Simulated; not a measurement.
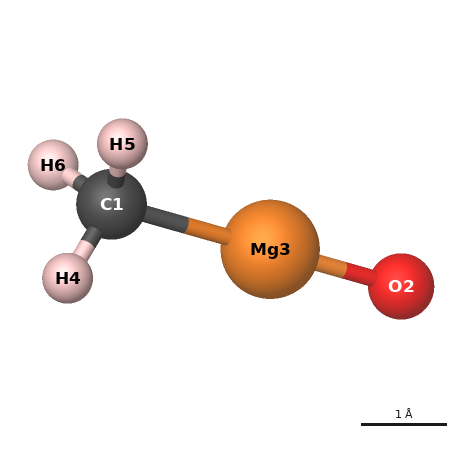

Orthographic view with a scale bar. State: charge −1, singlet. Computed geometry: PBE0-D4/def2-TZVPD optimisation. No frequency run is at hand to confirm it as a minimum.

Give an XYZ file in the frame of the picture: x to the right, y up, z towards the viewer, origin at the mean of the atomic positions.

```xyz
6
CH3MgO
C   -0.70   0.20   0.34
O    2.72  -0.77  -1.32
Mg   1.17  -0.33  -0.57
H   -1.22  -0.67   0.76
H   -0.57   0.91   1.17
H   -1.39   0.66  -0.38
```

Cost: the PBE0-D4/def2-TZVPD run behind this (6 atoms in its input) needed 9.5 s on 2 threads of Arm Neoverse V2. The host was shared, and the program was a development build.
